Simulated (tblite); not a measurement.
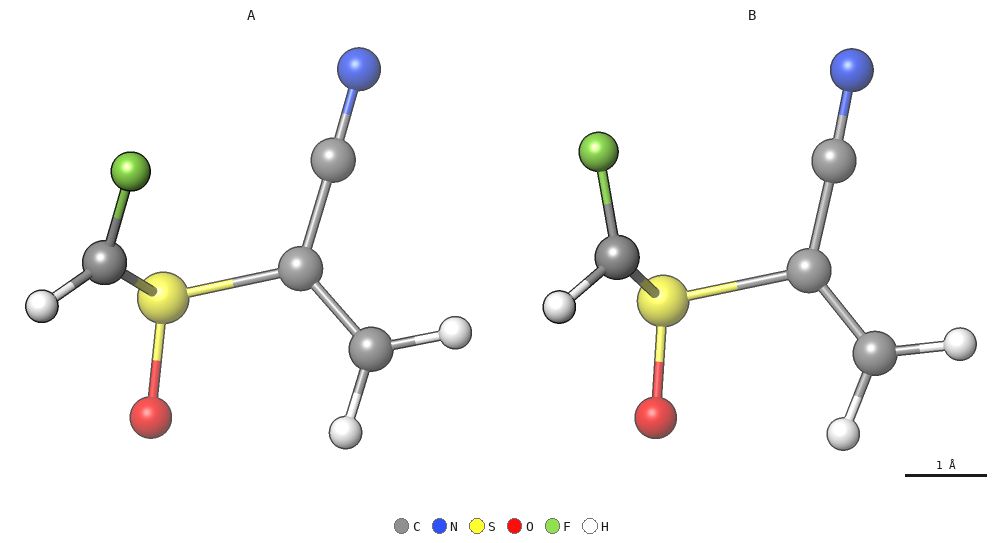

Two geometries of C$_{4}$H$_{3}$FNOS (multiplicity 2), drawn at one scale. One is the start of a relaxation, the other its converged end. The picture is a ball-and-stick view, seen at a tilt.

Theory: tblite, GFN2-xTB geometry optimisation, gas phase. 

Which geometry has the lower energy?

Answer. Structure B is the relaxed one. Over 89 geometry steps the energy falls by 0.371 eV. The atom that moves furthest after the best rigid fit is the F atom (0.65 Å). By element the largest moves are F 0.65 Å, N 0.26 Å, H 0.22 Å, O 0.21 Å, C 0.18 Å, S 0.06 Å. Among the contacts that change: C–S 1.776 → 1.880 Å, O–S 1.497 → 1.454 Å, C–C 1.358 → 1.322 Å, C–N 1.175 → 1.147 Å. Among the angles between lasting bonds that change: S–C–H 126.9° → 118.2°, C–C–C 121.9° → 128.0°, S–C–F 122.5° → 116.4°.

Cost: the GFN2-xTB geometry optimisation behind this (11 atoms in its input) took 0.38 s (wall time) on one thread of Arm Neoverse V2, with a peak memory of 0.18 GiB. The host was shared with other jobs, which can slow a run.
